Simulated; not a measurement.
# I(V) of Al(100) / 1 layer LiF / Al(100), part 2 of 2

Aim: the current through Al(100) / 1 layer LiF / Al(100) against voltage, with the density solved under bias.

unnamed code; plane-wave DFT, PBE+D3(BJ), PAW files; relaxation of a short slab with its lowest layers held (the session's first sound run).

So far. Step 2 (Relaxing the junction's middle): The largest force component on a free atom ends at 0.024 eV/Å, under the tolerance of 0.03, after 3 steps.

## (3) The bias sweep

This step: plane-wave DFT, PBE, PAW files; density and current solved under bias between two reservoirs (Landauer), middle relaxed in a short slab, bulk layers laid on.

System of this step: Al(100) / 1 layer LiF / Al(100). The cell holds 27 atoms: 25 Al, 1 F and 1 Li. Cell: a = 2.862 Å, b = 2.862 Å, c = 66.225 Å, α = 90.0°, β = 90.0°, γ = 90.0°. It derives from LiF and Al. Regions: left lead, 13 atoms (13 Al); barrier, 2 atoms (1 F and 1 Li); right lead, 12 atoms (12 Al). Vacuum lies along c.

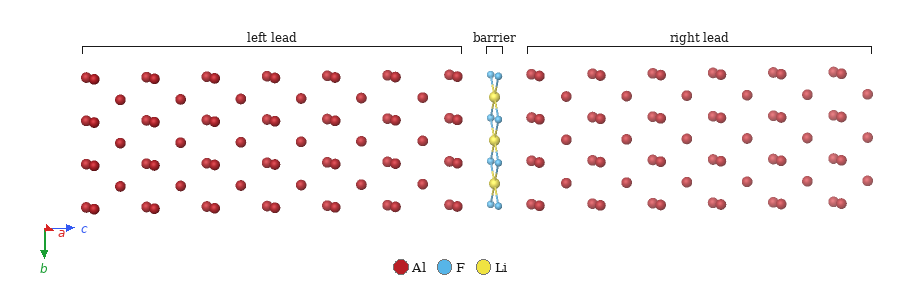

The cell of this step (aluminium red, fluorine blue, lithium yellow). 1×3×1 cells are drawn. Some periodic images of atoms are drawn too.

File input.yaml:

```yaml
crystal:
  lattice:
    - [2.862347037, 0.0, 0.0]
    - [0.0, 2.862347037, 0.0]
    - [0.0, 0.0, 66.2246857512]
  atoms:
    - { symbol: Al, position: [0.0, 0.0, 0.1057007658] }
    - { symbol: Al, position: [0.5, 0.5, 0.1362631607] }
    - { symbol: Al, position: [0.0, 0.0, 0.1668255557] }
    - { symbol: Al, position: [0.5, 0.5, 0.1973879506] }
    - { symbol: Al, position: [0.0, 0.0, 0.2279503455] }
    - { symbol: Al, position: [0.5, 0.5, 0.2585127405] }
    - { symbol: Al, position: [0.0, 0.0, 0.2890751354] }
    - { symbol: Al, position: [0.5, 0.5, 0.3196375303] }
    - { symbol: Al, position: [0.0, 0.0, 0.3501999253] }
    - { symbol: Al, position: [0.5, 0.5, 0.3807623202] }
    - { symbol: Al, position: [0.0, 0.0, 0.4113247151] }
    - { symbol: Al, position: [0.5, 0.5, 0.4429781883] }
    - { symbol: Al, position: [0.0, 0.0, 0.4741196421] }
    - { symbol: F, position: [0.0, 0.0, 0.5158124222] }
    - { symbol: Li, position: [0.5, 0.5, 0.5158033681] }
    - { symbol: Al, position: [0.0, 0.0, 0.5573576594] }
    - { symbol: Al, position: [0.5, 0.5, 0.5886752849] }
    - { symbol: Al, position: [0.0, 0.0, 0.6192376798] }
    - { symbol: Al, position: [0.5, 0.5, 0.6498000747] }
    - { symbol: Al, position: [0.0, 0.0, 0.6803624697] }
    - { symbol: Al, position: [0.5, 0.5, 0.7109248646] }
    - { symbol: Al, position: [0.0, 0.0, 0.7414872595] }
    - { symbol: Al, position: [0.5, 0.5, 0.7720496545] }
    - { symbol: Al, position: [0.0, 0.0, 0.8026120494] }
    - { symbol: Al, position: [0.5, 0.5, 0.8331744443] }
    - { symbol: Al, position: [0.0, 0.0, 0.8637368393] }
    - { symbol: Al, position: [0.5, 0.5, 0.8942992342] }
kpoints:
  mp_grid: { grid: [7, 7, 1] }
hamiltonian:
  xc: pbe
scf:
  occupations: { method: fermi_dirac, width: 0.1 }
  max_iter: 80
output:
  current_voltage:
    leads: [[4, 6], [21, 23]]
    bias: [0.25, 0.5, 1.0]
    kmesh: [18, 18]
    de: 0.036
    electrode_ends: [12, 15]
  write_potential: true
  write_density: true
  volumetric_format: npy
  elf: true
```

The run is started by

```bash
dft run input.yaml --threads 8 --pin off --max-ram 14336MiB --backend cpu --events-out ev --progress --plain --runs-dir out
```

Numbers of over 12 decimals in the logs are rounded to 6 here.

Output:

```text
[...]
Crystal: 27 atoms, lattice volume = 542.581 Å³
Basis set: ecut = 420 eV, 10633 PW (Γ)
Bands: 70, of which v1, the nominal top of the filled ones, is band 43 counted from 1 (42 counted from 0)
Symmetry: 8 space group operations
[...]
k-points: 10 of 49
[...]
SCF iter   1: F=—  HF=-14452.066492 eV  |F-HF|=—  |Δ(HF+E_count)|=         —  Δρ=3.02e-3  dr2=5.35e0  ethr=1.77e-3  ⟨swp⟩=11.3  Hψ=4512  notcnv=0  defer=23
[...]
SCF iter   7: F=-14451.982018 eV  HF=-14451.982018 eV  |F-HF|=4.74e-8  |Δ(HF+E_count)|=   5.71e-8  Δρ=3.58e-6  dr2=7.37e-8  ethr=1.18e-10  ⟨swp⟩=24.2  Hψ=4330  notcnv=0
SCF 1 converged in 7 iterations: F = -14451.982018 eV  dr2 = 7.37e-8
[...]
bias +0 V, iteration  1: dr2 6.02e-2 eV, mean Fermi level 5.4023 eV
bias +0 V, iteration  2: dr2 4.25e-4 eV, mean Fermi level 5.3976 eV
bias +0 V, iteration  3: dr2 7.14e-5 eV, mean Fermi level 5.3972 eV
bias +0 V, iteration  4: dr2 3.02e-6 eV, mean Fermi level 5.3970 eV
bias +0 V, iteration  5: dr2 2.35e-7 eV, mean Fermi level 5.3968 eV
bias +0 V, iteration  6: dr2 7.04e-9 eV, mean Fermi level 5.3968 eV
bias +0.25 V, iteration  1: dr2 2.33e1 eV, mean Fermi level 5.3883 eV
bias +0.25 V, iteration  2: dr2 1.37e0 eV, mean Fermi level 5.3916 eV
bias +0.25 V, iteration  3: dr2 1.77e-3 eV, mean Fermi level 5.3926 eV
bias +0.25 V, iteration  4: dr2 1.01e-4 eV, mean Fermi level 5.3922 eV
bias +0.25 V, iteration  5: dr2 3.64e-5 eV, mean Fermi level 5.3923 eV
bias +0.25 V, iteration  6: dr2 3.13e-6 eV, mean Fermi level 5.3923 eV
bias +0.25 V, iteration  7: dr2 9.36e-8 eV, mean Fermi level 5.3923 eV
bias +0.5 V, iteration  1: dr2 2.12e-3 eV, mean Fermi level 5.3870 eV
bias +0.5 V, iteration  2: dr2 1.13e-4 eV, mean Fermi level 5.3869 eV
bias +0.5 V, iteration  3: dr2 1.85e-6 eV, mean Fermi level 5.3870 eV
bias +0.5 V, iteration  4: dr2 1.66e-7 eV, mean Fermi level 5.3871 eV
bias +0.5 V, iteration  5: dr2 4.72e-8 eV, mean Fermi level 5.3871 eV
bias +1 V, iteration  1: dr2 1.05e-1 eV, mean Fermi level 5.3808 eV
bias +1 V, iteration  2: dr2 1.07e-2 eV, mean Fermi level 5.3811 eV
bias +1 V, iteration  3: dr2 1.17e-4 eV, mean Fermi level 5.3813 eV
bias +1 V, iteration  4: dr2 1.52e-5 eV, mean Fermi level 5.3813 eV
bias +1 V, iteration  5: dr2 1.49e-6 eV, mean Fermi level 5.3813 eV
bias +1 V, iteration  6: dr2 1.70e-7 eV, mean Fermi level 5.3813 eV
bias +1 V, iteration  7: dr2 1.41e-8 eV, mean Fermi level 5.3813 eV
transmission: 206 of 1980 steps passed
transmission: 396 of 1980 steps passed
[...]
transmission: 1980 of 1980 steps passed
WARN: The output density's exchange-correlation potential varies sharply where the density is thin. Do not read a vacuum level from v_tot or v_xc, or from such a field of the output density. On a cell that repeats whose density bears no net charge and no dipole along the vacuum's axis use v_es (v_loc + v_h of the components); under efield.dipole_correction with no amplitude use v_es + v_field, which holds any externa [...]
SCF converged after 7 iterations
Free energy (F): -14451.982018 eV
[...]
Internal energy: -14451.674456 eV  (E = F + TS)
E sigma→0 (E₀):  -14451.828237 eV
Entropy (-TS):   -0.307562 eV (-11.391 meV/atom)
Fermi energy:    5.407720 eV
[...]
--- Band table (eV; the first three rows and the last of 10) ---
  k-point 0: bands = [... 39 lower, 8.7110, 9.3324, 9.5430, 10.1898, 10.4725, 10.6564, 10.6714, 10.8366, ... 23 higher]
  k-point 1: bands = [... 39 lower, 7.2099, 7.3019, 7.3827, 7.6503, 7.7378, 7.8192, 7.9209, 8.1514, ... 23 higher]
  k-point 2: bands = [... 39 lower, 4.3757, 4.4723, 4.6354, 4.9545, 5.2141, 5.5423, 5.8970, 6.1269, ... 23 higher]
  k-point 9: bands = [... 39 lower, 4.6110, 4.8064, 4.8357, 4.9064, 5.2527, 5.2579, 5.3026, 5.4512, ... 23 higher]
--- Current–voltage curve ---
  leads      : [4, 6] from 7.00 to 27.24 and [21, 23] from 38.98 to 59.22 Å, reservoirs outside 19.88 and 46.34
  electrodes : end at 31.40 and 36.91 Å
  density    : 119 bands, filled at a thermal energy of 1.000e-1 eV; current at 300 K
  bias (V)   current (A)   every other point   every other energy   edges, levels   drop (V)   electrons moved   misfit (meV)   iterations
        +0      0.0000e0            0.0000e0             0.0000e0        0.0000e0     +0.000            0.00e0           23.8   6
     +0.25     8.0876e-7           8.0376e-7            8.0850e-7      3.4918e-11     +0.230           3.28e-3           23.0   7
      +0.5     1.5770e-6           1.5351e-6            1.5772e-6      5.6643e-10     +0.464           6.49e-3           28.4   5
        +1     3.1356e-6           3.1899e-6            3.1360e-6       2.1789e-8     +0.954           1.37e-2           28.1   7
  At 0 V the conductance is 3.6168e-6 S, 4.4145e13 S/m².
```

The job ended after 6.6 min (8 threads of Arm Neoverse N1, shared host; peak memory 2.8 GiB; 40 min of CPU time).

The column dr2 measures how far the density is from self-consistency, as an energy; F and HF (Harris–Foulkes) agree once it is small.

This run has no spin polarisation although its electron count is odd.

This step gave:

```
free energy                               : -14451.9820 eV
energy at zero smearing                   : -14451.8282 eV
Fermi energy                              : 5.408 eV
conductance at 0 V                        : 4.41e13 S/m²
conductance at 0 V per cell               : 0.04668 G₀
current at 0.25 V                         : 8.09e-7 A
voltage drop at 0.25 V                    : 0.2303 V
current at 0.5 V                          : 1.58e-6 A
voltage drop at 0.5 V                     : 0.4635 V
current at 1 V                            : 3.14e-6 A
voltage drop at 1 V                       : 0.9541 V
cell area                                 : 8.193 Å²
I/V at the lowest positive bias, per cell : 0.04175 G₀
```

Cell area 8.193 Å². Table of current through one cell, I by bias:

| bias (V) | current through one cell, I (μA) |
| --- | --- |
| 0.000 | 0 |
| 0.250 | 0.809 |
| 0.500 | 1.58 |
| 1.000 | 3.14 |

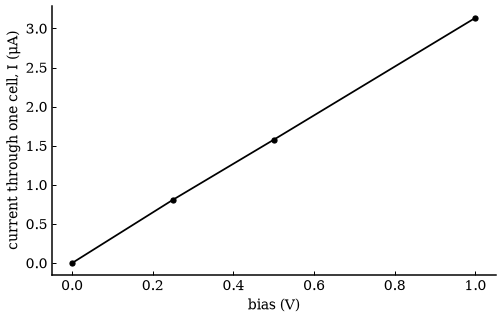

Current through one cell, I, plotted against bias.

Curves for up to five of the biases; the window between the two Fermi levels is ±V/2. Transmission per spin, zone mean against energy, zero at the mean Fermi level; read off at these points:

| energy (eV) | 0 V | 0.25 V | 0.5 V | 1 V |
| --- | --- | --- | --- | --- |
| -0.70 | - | - | - | 0.0254 |
| -0.60 | - | - | - | 0.0332 |
| -0.50 | - | - | 0.0314 | 0.0292 |
| -0.40 | - | - | 0.0368 | 0.0445 |
| -0.30 | - | 0.0388 | 0.0428 | 0.0316 |
| -0.20 | 0.0498 | 0.0448 | 0.0479 | 0.0341 |
| -0.18 | 0.0570 | 0.0365 | 0.0449 | 0.0356 |
| -0.10 | 0.0414 | 0.0462 | 0.0356 | 0.0406 |
| -0.07 | 0.0617 | 0.0554 | 0.0452 | 0.0312 |
| 0.00 | 0.0457 | 0.0362 | 0.0342 | 0.0319 |
| 0.10 | 0.0409 | 0.0385 | 0.0518 | 0.0465 |
| 0.18 | 0.0462 | 0.0598 | 0.0346 | 0.0469 |
| 0.20 | 0.0513 | 0.0508 | 0.0389 | 0.0598 |
| 0.22 | 0.0559 | 0.0442 | 0.0426 | 0.0673 |
| 0.25 | 0.0575 | 0.0414 | 0.0423 | 0.0379 |
| 0.30 | - | 0.0398 | 0.0516 | 0.0448 |
| 0.32 | - | 0.0399 | 0.0591 | 0.0464 |
| 0.40 | - | - | 0.0558 | 0.0365 |
| 0.43 | - | - | 0.0706 | 0.0374 |
| 0.50 | - | - | 0.0460 | 0.0429 |
| 0.60 | - | - | - | 0.0552 |
| 0.70 | - | - | - | 0.0504 |
| 0.72 | - | - | - | 0.0628 |

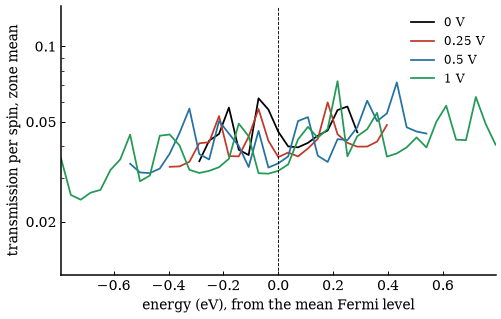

Transmission per spin, zone mean against energy.

Table of open channels of the leads at 0 V, zone mean by energy, zero at the Fermi level:

| energy (eV) | channels left | channels right |
| --- | --- | --- |
| -0.288 | 1.53 | 1.53 |
| -0.252 | 1.53 | 1.53 |
| -0.216 | 1.56 | 1.56 |
| -0.180 | 1.55 | 1.55 |
| -0.144 | 1.58 | 1.58 |
| -0.108 | 1.58 | 1.58 |
| -0.072 | 1.56 | 1.56 |
| -0.036 | 1.68 | 1.68 |
| 0.000 | 1.71 | 1.71 |
| 0.036 | 1.73 | 1.73 |
| 0.072 | 1.69 | 1.69 |
| 0.108 | 1.71 | 1.71 |
| 0.144 | 1.69 | 1.71 |
| 0.180 | 1.68 | 1.68 |
| 0.216 | 1.70 | 1.75 |
| 0.252 | 1.77 | 1.77 |
| 0.288 | 1.80 | 1.80 |

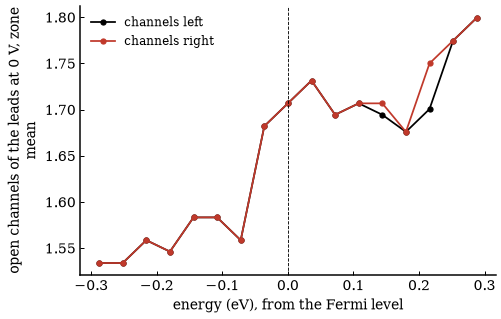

Open channels of the leads at 0 V, zone mean, plotted against energy.

Hartree potential energy less that at 0 V, planar mean against z:

```
z (Å)  0.25 V (eV)  0.5 V (eV)  1 V (eV)
    0     -0.00591     -0.0147   -0.0323
    5        0.107       0.216     0.436
   10        0.119       0.239     0.482
   15        0.116       0.233     0.473
   20        0.113       0.229     0.467
   25        0.113       0.229     0.467
   30        0.114       0.228     0.467
   35      -0.0449     -0.0857    -0.185
   40       -0.114      -0.228    -0.478
   45       -0.117      -0.234    -0.488
   50       -0.125      -0.250    -0.500
   55       -0.130      -0.261    -0.518
   60       -0.130      -0.261    -0.516
   65      -0.0342     -0.0727    -0.150
```

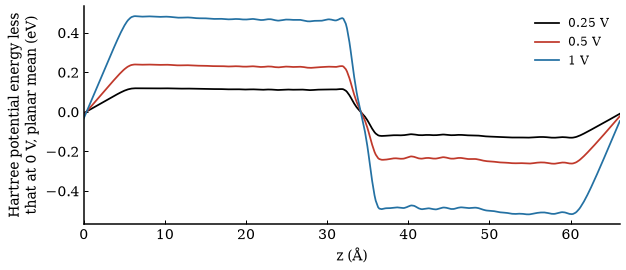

Hartree potential energy less that at 0 V, planar mean, plotted against z.

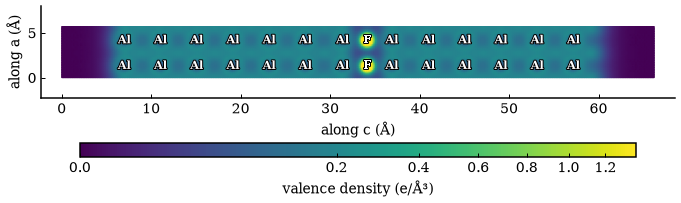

Valence density in the ca plane at fractional y = 0.000, with atoms of Al and F within 0.2 Å of it. It is the smooth field of the valence electrons, not physical close to the nuclei. The map starts off the cell's origin, so that atoms lie inside it. The colour scale is stretched toward low values.

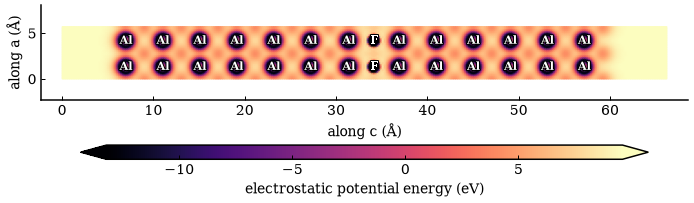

Electrostatic potential energy in the ca plane at fractional y = 0.000, with atoms of Al and F within 0.2 Å of it. With pseudopotentials it is smooth inside the atoms' cores, unlike the true potential. The map starts off the cell's origin, so that atoms lie inside it.

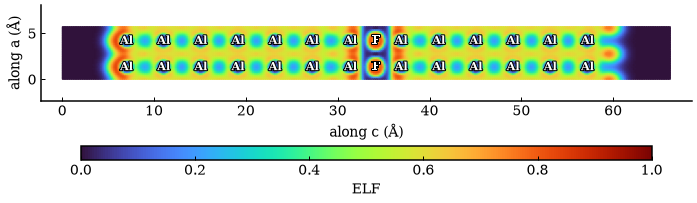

ELF in the ca plane at fractional y = 0.000, with atoms of Al and F within 0.2 Å of it. It is the smooth field of the valence electrons, not physical close to the nuclei. The map starts off the cell's origin, so that atoms lie inside it.

The biased cycles converged, and the potential of a lead differs from one period to the next by at most 28 meV, within some hundredths of an eV as wanted.

By hand: at 1 V the transmission averages 0.0405 per spin between −V/2 and V/2, so I ≈ G0 T V = 7.748×10⁻⁵ S × 0.0405 × 1 V = 3.1e-6 A, against 3.1e-6 A from the program's sum.

## (4) Differences of the sweep

This step: plane-wave DFT, PBE, PAW files; density and current solved under bias between two reservoirs (Landauer), differences of the sweep.

dI/dV by differences against bias:

```csv
bias (V),dI/dV by differences (G0 a cell)
0.125,0.0418
0.375,0.0397
0.750,0.0402
```

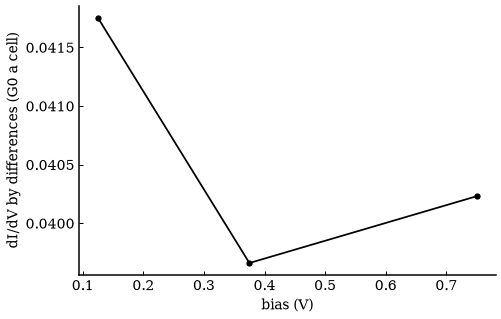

dI/dV by differences against bias.

## (5) What came out

| Property | Result |
| --- | --- |
| conductance at 0 V | 4.4e13 S/m² |
| current density at 0.25 V | 9.87e12 A/m² |
| current density at 0.5 V | 1.92e13 A/m² |
| current density at 1 V | 3.83e13 A/m² |
| voltage drop at 1 V | 0.954 V |

In words: The junction passes 3.8e13 A/m² at 1 V and has a conductance of 4.4e13 S/m² at 0 V. With 0.047 G0 per surface cell the junction is in the tunnelling regime. 95.4 % of the bias falls between the cuts in the two leads at 1 V, the rest at the reservoirs. I/V changes by a factor of 0.97 from 0.25 to 1 V: the curve is close to ohmic. On every other k-point the current differs by up to 2.7 % (at 0.5 V), a sign, though no proof, that the mesh serves. A semilocal functional makes the barrier's gap too small, which is expected to leave the current too high. The LiF is strained by 0.55 % in plane.

[Logs are printed without paths, hosts, clocks, repeated set-up lines and the standing remarks that a program may print on its own settings, such as how far it seeks lower states.]

[Hosts, paths, dates, database ids (printed as entryN), source tags and the programs' standing remarks are cut or masked in the printed files.]
